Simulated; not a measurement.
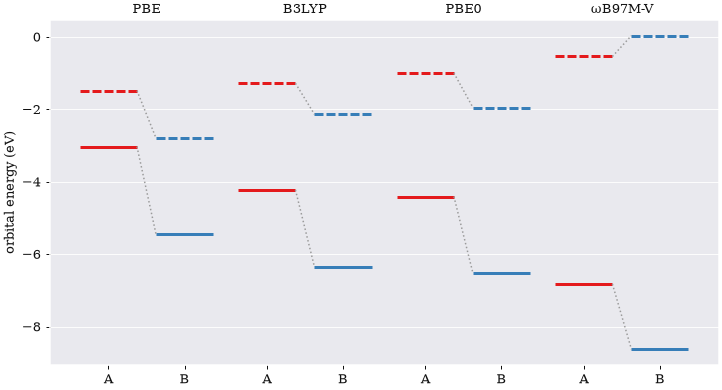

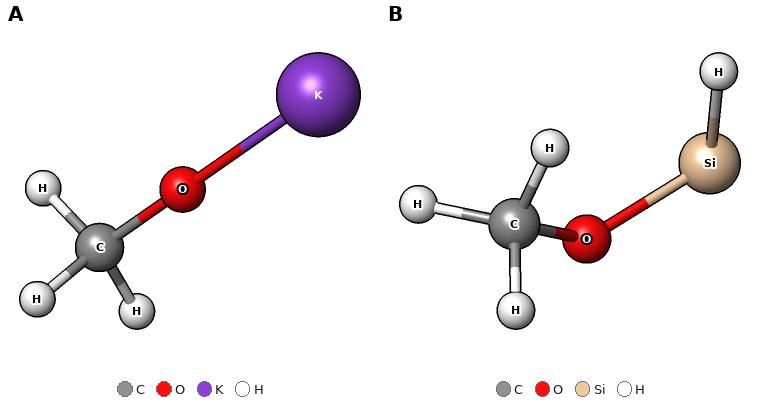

One change: A, CH₃KO (SMILES C[O][K]), becomes B, CH₄OSi (SMILES CO[SiH]). K on O is replaced by SiH. HOMO (solid) and LUMO (dashed) computed in def2-TZVPP at PBE0-D4/def2-TZVP geometries, both minima by their frequencies, gas phase. Empty levels above zero depend strongly on the basis.

What does the change do to HOMO and LUMO?

PBE: the HOMO falls by 2.41 eV, the LUMO falls by 1.31 eV, and the separation goes from 1.55 to 2.65 eV. B3LYP: the HOMO falls by 2.13 eV, the LUMO falls by 0.86 eV, and the separation goes from 2.94 to 4.22 eV. PBE0: the HOMO falls by 2.12 eV, the LUMO falls by 0.95 eV, and the separation goes from 3.41 to 4.58 eV. ωB97M-V: the HOMO falls by 1.80 eV, the LUMO rises by 0.58 eV, and the separation goes from 6.28 to 8.66 eV.

Do the functionals agree on the effect?

Not on every direction; the HOMO shift lies between −2.41 and −1.80 eV and the LUMO shift between −1.31 and 0.58 eV, while the separations themselves differ by up to 6.0 eV between functionals.
